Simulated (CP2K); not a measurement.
**PM6 run of [C2H5GeO2]− (SMILES [CH3][GeH2][C](=O)[O-])**

What is the vertical singlet–triplet gap of [C2H5GeO2]− at PM6? 

The calculation is run with CP2K 2026.2.

2 further runs of the same task are left out: 2 set aside as unsound or not needed.

**1. The structure to begin with**

The species is [C2H5GeO2]− (10 atoms), meant as a singlet with charge -1. SMILES: `[CH3][GeH2][C](=O)[O-]`. The shape comes from GFN2-xTB, which is rough for such elements, and wasn't checked as a minimum. This is one conformer, not always the lowest.

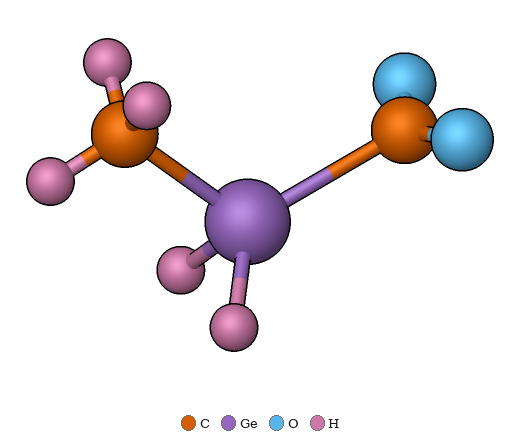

The structure, seen from a chosen angle (carbon orange, germanium purple, oxygen blue, hydrogen pink).

**2. Energy and gradient at PM6**

The input, molecule.xyz:

```xyz
10

C     -1.152140    -0.926650     0.407410
Ge     0.682230    -0.071660     0.292310
C      0.831090     1.671700    -1.125060
O      0.603640     2.705810    -0.557300
O      1.081490     1.278610    -2.232620
H     -1.889290    -0.207940     0.763010
H     -1.157960    -1.778660     1.082630
H     -1.475840    -1.270150    -0.573830
H      0.961730     0.011660     1.860270
H      1.515040    -1.412730     0.083180
```

The input, run.inp:

```
&GLOBAL
   PROJECT_NAME run
   RUN_TYPE ENERGY_FORCE
   PRINT_LEVEL MEDIUM
&END GLOBAL

&FORCE_EVAL
   METHOD QS
   &DFT
      CHARGE -1
      MULTIPLICITY 1
      &QS
         METHOD PM6
         EPS_DEFAULT 1.0E-10
         &SE
            &COULOMB
               CUTOFF [angstrom] 50
               RC_RANGE [angstrom] 0
            &END COULOMB
            &EXCHANGE
               CUTOFF [angstrom] 50
               RC_RANGE [angstrom] 0
            &END EXCHANGE
         &END SE
      &END QS
      &POISSON
         PERIODIC NONE
         POISSON_SOLVER ANALYTIC
      &END POISSON
      &SCF
         SCF_GUESS ATOMIC
         EPS_SCF 1.0E-06
         MAX_SCF 150
         ADDED_MOS 2
         &DIAGONALIZATION
            ALGORITHM STANDARD
         &END DIAGONALIZATION
         &MIXING
            METHOD DIRECT_P_MIXING
            ALPHA 0.4
         &END MIXING
      &END SCF
      &PRINT
         &MOMENTS
            PERIODIC F
            REFERENCE COM
            MAX_MOMENT 1
         &END MOMENTS
         &MO ON
            ENERGIES T
            OCCUPATION_NUMBERS T
            NDIGITS 6
            &EACH
               QS_SCF 0
            &END EACH
            ADD_LAST NUMERIC
         &END MO
         &HIRSHFELD OFF
         &END HIRSHFELD
      &END PRINT
   &END DFT
   &SUBSYS
      &CELL
         ABC [angstrom] 19.4 20.5 20.1
         PERIODIC NONE
      &END CELL
      &TOPOLOGY
         COORD_FILE_NAME molecule.xyz
         COORD_FILE_FORMAT XYZ
         &CENTER_COORDINATES
         &END CENTER_COORDINATES
      &END TOPOLOGY
   &END SUBSYS
   &PRINT
      &FORCES ON
      &END FORCES
   &END PRINT
&END FORCE_EVAL
```

Started as:

```bash
OMP_NUM_THREADS=1 cp2k.psmp -i run.inp > run.out 2>&1
```

The program printed:

```text
CP2K| version string:                                       CP2K version 2026.2
[...]
 GLOBAL| Method name                                                        CP2K
[...]
 GLOBAL| Run type                                                   ENERGY_FORCE
[...]
                             - Atoms:                                         10
[...]
                             - Spherical basis functions:                     25
[...]
 Number of electrons:                                                         30
[...]
     1 P_Mix/Diag. 0.40E+00    0.0     0.82459642       -29.4311153304 -2.94E+01
[...]
    16 DIIS/Diag.  0.16E-06    0.0     0.00000029       -35.9194403720 -3.61E-11
  *** SCF run converged in    16 steps ***
  Core-core repulsion energy [eV]:                           1861.12851002029493
  Core Hamiltonian energy [eV]:                             -1629.67873154316180
  Two-electron integral energy [eV]:                        -2417.73491670214844
  Electronic energy [eV]:                                   -2838.54618989423579
  Total energy [eV]:                                         -977.41767987394110
  Atomic reference energy [eV]:                               972.72928125449755
  Heat of formation [kcal/mol]:                              -108.11704918478145
[...]
 SE_DIPOLE| Moment [Debye]          1.01427358       4.28446675      -3.21209982
 SE_DIPOLE| Derivative [a.u.]       0.00000000       0.00000000       0.00000000
 ENERGY| Total FORCE_EVAL ( QS ) energy [hartree]            -35.919440371954877
 FORCES| Atomic forces [hartree/bohr]
 FORCES|   Atom     x               y               z               |f|
 FORCES|      1  5.41475894E-03  8.69272798E-03 -5.09736917E-03   1.14396812E-02
 FORCES|      2 -2.07263718E-03 -4.10708039E-02  3.29451831E-02   5.26924268E-02
 FORCES|      3 -4.14508124E-03 -1.20107716E-02  8.82827585E-03   1.54718709E-02
 FORCES|      4 -7.57511370E-04  9.85691371E-03  6.64984587E-03   1.19144039E-02
 FORCES|      5  4.07533776E-03 -4.12147321E-03 -1.05459932E-02   1.20338229E-02
 FORCES|      6  2.11155511E-03  2.18137346E-03  2.38294977E-05   3.03605386E-03
 FORCES|      7  4.24129932E-03  1.42048088E-03  1.80768088E-04   4.47650120E-03
 FORCES|      8  2.38292942E-03  1.05800029E-03 -1.46502770E-03   2.99065601E-03
 FORCES|      9 -3.30754037E-03  1.10493727E-02 -2.37834570E-02   2.64325800E-02
 FORCES|     10 -7.94311039E-03  2.29441797E-02 -7.73605530E-03   2.54828361E-02
 FORCES| Sum    -5.55111512E-17  7.91033905E-16  1.45716772E-15
 FORCES| Total atomic force                                       1.65896169E-15
[...]
```

It took 0.87 s on 1 thread of Intel Xeon 6975P-C (Granite Rapids), shared host; peak memory 0.19 GiB.

**3. The triplet**

molecule.xyz is that of step 2.

The input, gas.inp:

```
&GLOBAL
    PROJECT gas
    RUN_TYPE ENERGY_FORCE
    PRINT_LEVEL MEDIUM
&END GLOBAL

&FORCE_EVAL
    METHOD QS
    &DFT
        CHARGE -1
        MULTIPLICITY 3
        UKS T
        &QS
            METHOD PM6
            EPS_DEFAULT 1.0E-10
            &SE
                &COULOMB
                    CUTOFF [angstrom] 50
                    RC_RANGE [angstrom] 0
                &END COULOMB
                &EXCHANGE
                    CUTOFF [angstrom] 50
                    RC_RANGE [angstrom] 0
                &END EXCHANGE
            &END SE
        &END QS
        ! isolated system
        &POISSON
            PERIODIC NONE
            POISSON_SOLVER ANALYTIC
        &END POISSON
        ! self-consistent field
        &SCF
            SCF_GUESS ATOMIC
            EPS_SCF 1.0E-06
            MAX_SCF 30
            &OT
                MINIMIZER CG
                PRECONDITIONER FULL_SINGLE_INVERSE
            &END OT
            &OUTER_SCF
                EPS_SCF 1.0E-06
                MAX_SCF 8
            &END OUTER_SCF
        &END SCF
        ! extra output
        &PRINT
            &MOMENTS
                PERIODIC F
                REFERENCE COM
                MAX_MOMENT 1
            &END MOMENTS
            &MO_CUBES
                NLUMO 1
                NHOMO -1
                WRITE_CUBE F
            &END MO_CUBES
            &HIRSHFELD OFF
            &END HIRSHFELD
        &END PRINT
    &END DFT
    ! atoms, cell and kinds
    &SUBSYS
        &CELL
            ABC 19.4 20.5 20.1
            PERIODIC NONE
        &END CELL
        &TOPOLOGY
            COORD_FILE_NAME molecule.xyz
            COORD_FILE_FORMAT XYZ
            &CENTER_COORDINATES
            &END CENTER_COORDINATES
        &END TOPOLOGY
    &END SUBSYS
    &PRINT
        &FORCES ON
        &END FORCES
    &END PRINT
&END FORCE_EVAL
```

Started as:

```bash
OMP_NUM_THREADS=1 cp2k.psmp gas.inp > gas.out
```

The program printed:

```text
CP2K| version string:                                       CP2K version 2026.2
[...]
 GLOBAL| Method name                                                        CP2K
[...]
 GLOBAL| Run type                                                   ENERGY_FORCE
[...]
                             - Atoms:                                         10
[...]
                             - Spherical basis functions:                     25
[...]
 Number of electrons:                                                         16
[...]
     1 OT CG       0.80E-01    0.0     0.12789286       -30.4262126827 -3.04E+01
[...]
    21 OT CG       0.54E+00    0.0     0.00000083       -35.8192507420 -3.89E-10
  *** SCF run converged in    21 steps ***
  Core-core repulsion energy [eV]:                           1861.12851002029493
  Core Hamiltonian energy [eV]:                             -1636.60888259221974
  Two-electron integral energy [eV]:                        -2398.42201764441734
  Electronic energy [eV]:                                   -2835.81989141442818
  Total energy [eV]:                                         -974.69138139413337
  Atomic reference energy [eV]:                               972.72928125449755
  Heat of formation [kcal/mol]:                               -45.24710770596678
[...]
 SE_DIPOLE| Moment [Debye]          1.15694247       6.20383275      -4.78491694
 SE_DIPOLE| Derivative [a.u.]       0.00000000       0.00000000       0.00000000
 *** WARNING in qs_scf_post_se.F:140 :: Printing of MO cube files not ***
 *** implemented for Semi-Empirical method.                           ***
 ENERGY| Total FORCE_EVAL ( QS ) energy [hartree]            -35.819250742094297
 FORCES| Atomic forces [hartree/bohr]
 FORCES|   Atom     x               y               z               |f|
 FORCES|      1  7.90685975E-03  1.16953434E-02 -6.64042159E-03   1.56011117E-02
 FORCES|      2 -7.95259424E-03 -7.16386202E-02  5.60506674E-02   9.13072449E-02
 FORCES|      3  1.48640288E-03 -1.07121315E-02  1.03463386E-02   1.49668259E-02
 FORCES|      4 -9.74719115E-03  4.29941671E-02  2.38284414E-02   5.01128801E-02
 FORCES|      5  1.02829191E-02 -1.67377828E-02 -4.65358194E-02   5.05121201E-02
 FORCES|      6  1.63965883E-03  1.62665552E-03 -5.83830711E-04   2.38229880E-03
 FORCES|      7  4.57153777E-03  1.69384631E-03  4.63365497E-05   4.87547126E-03
 FORCES|      8  1.61427819E-03  1.33035155E-03 -1.06274624E-03   2.34630750E-03
 FORCES|      9 -2.91967351E-03  1.47348263E-02 -2.44233884E-02   2.86730100E-02
 FORCES|     10 -6.88219759E-03  2.50133444E-02 -1.10255776E-02   2.81885687E-02
 FORCES| Sum     4.44089210E-16 -9.15933995E-16 -1.11022302E-16
 FORCES| Total atomic force                                       1.02395130E-15
[...]
```

Wall time 1.6 s (1 thread of Intel Xeon 6975P-C (Granite Rapids), shared host); peak memory 0.19 GiB.

**4. Results**

Level: PM6.

| quantity | value |
| --- | --- |
| singlet: total energy | -35.91944 Eh |
| singlet: HOMO energy | -4.12 eV |
| singlet: LUMO energy | 5.33 eV |
| singlet: HOMO–LUMO gap | 9.45 eV |
| singlet: heat of formation at this unrelaxed shape | -108.1 kcal/mol |
| singlet: largest force on an atom | 2.710 eV/Å |
| triplet: total energy | -35.81925 Eh |
| triplet: heat of formation at this unrelaxed shape | -45.2 kcal/mol |
| triplet: largest force on an atom | 4.695 eV/Å |
| vertical energy of the triplet above the singlet | 2.726 eV |

At this shape the triplet lies 2.73 eV (263 kJ/mol) above the singlet. The largest force (singlet) is 2.71 eV/Å: the shape isn't a stationary point for this species at this level.
